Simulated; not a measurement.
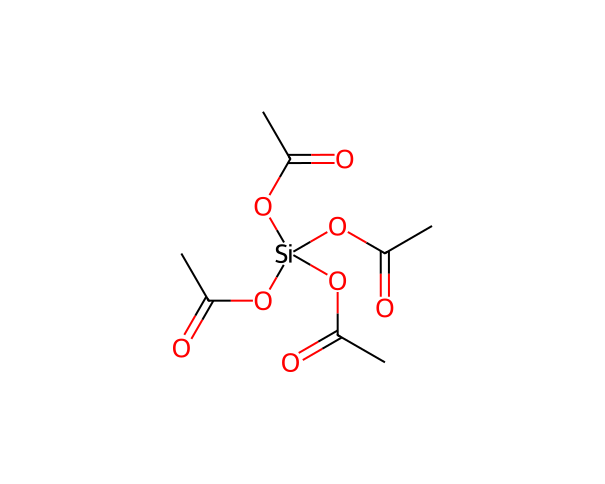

(Drawn from a calculation with the program.)

Skeletal drawing of a molecule.

Give its SMILES.

Answer. CC(=O)O[Si](OC(C)=O)(OC(C)=O)OC(C)=O

Give the formula, hydrogens included.

Answer. C8H12O8Si.

An optimisation with PBE0-D4/def2-TZVP gave a structure of which point group?

Answer. D2. Other conformers may differ.

The PBE0-D4/def2-TZVP relaxation behind this (29 atoms in its input) took 31 s (wall time) on one NVIDIA H100 GPU, with 11 threads (processor not recorded). The program was a development build.
